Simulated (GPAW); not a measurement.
# How bonding lowers the inner potential of NbRu₃

NbRu₃ (space group Pm3̄m, No. 221), a = 3.890 Å. An unrelaxed 11.7 Å thick slab with its faces normal to [001] was run with PBE in GPAW. The curves are averages over planes parallel to the faces: above, the electron density less that of free spherical atoms; below, what this does to the electrostatic potential. Grey lines mark the atomic planes; the vacuum lies on both sides.

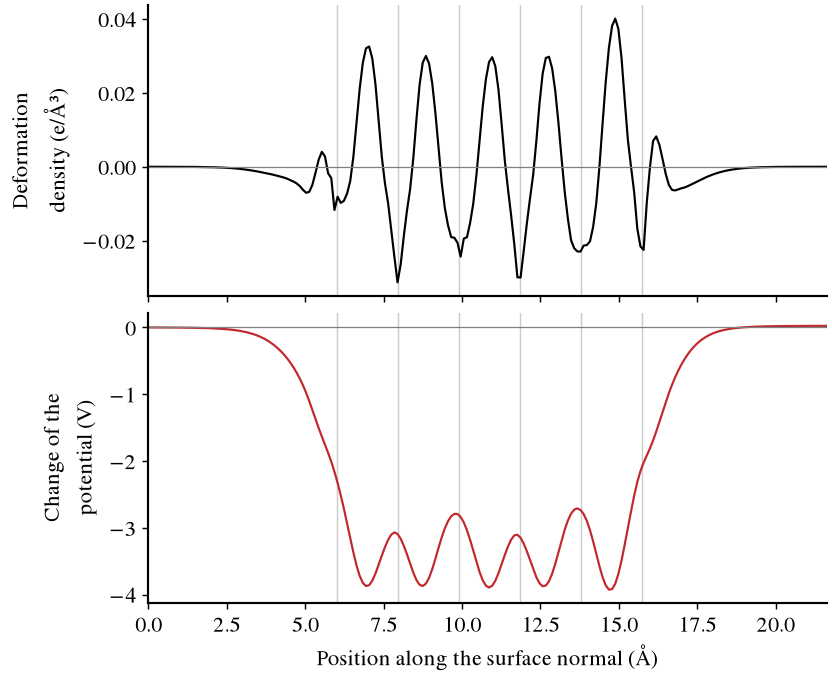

Averaged over the slab the potential changes by −3.16 V. Superposed free atoms alone have a mean inner potential of 31.62 V, so the slab comes to 28.46 V. Free atoms have wide outer clouds; in the solid these are drawn in, which lowers the mean potential. An electron wave that passes through is shifted in phase by this potential, which is how electron holography measures it. The structure is taken as given: this run doesn't tell whether it is the form that the compound takes at room conditions.

Unless a measurement is named, the values are calculated.

What the underlying runs cost (GPAW, PBE, NbRu3, cutoff 450 eV), all on 4 MPI ranks of Arm Neoverse N1, shared host:

| run | atoms | k-mesh | wall time |
| --- | --- | --- | --- |
| SCF and density | 4 | 6×6×6 | 17 s |
| slab of the crystal | – | 5×5×1 | 2.5 min |
